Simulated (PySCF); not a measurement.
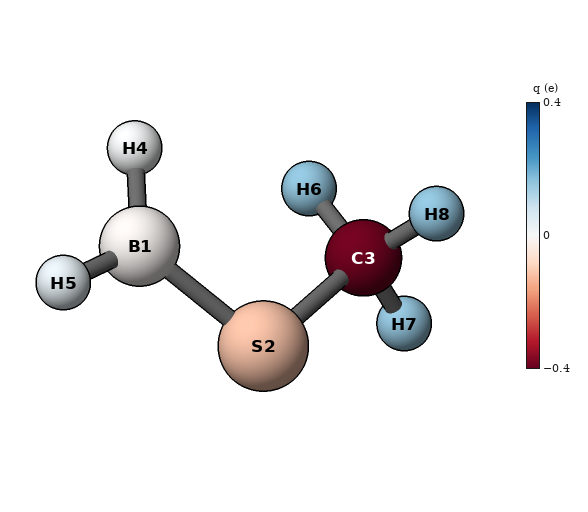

Atoms are coloured by their Mulliken charges. The geometry was computed by an optimisation with GFN2-xTB. No frequency run is at hand to confirm it as a minimum. Method: PBE0/pcSseg-1, gas phase (PySCF 2.14.0).

Give the Mulliken charges atom by atom.

```tsv
atom	value (e)
B1	−0.01
S2	−0.11
C3	−0.39
H4	0.01
H5	0.04
H6	0.16
H7	0.15
H8	0.16
```

Mulliken values depend strongly on the basis set and can even reverse the polarity of a bond. The geometry is semi-empirical. Around B such bond lengths and angles can be off by a tenth of an ångström or more and by several degrees, and values that hang on the shape move with them.

Time and hardware: the PBE0/pcSseg-1 NMR shielding run behind this (8 atoms in its input) took 8.4 s of wall time on one thread of Arm Neoverse N1, with a peak memory of 0.37 GiB. The host was shared with other jobs, which can slow a run.
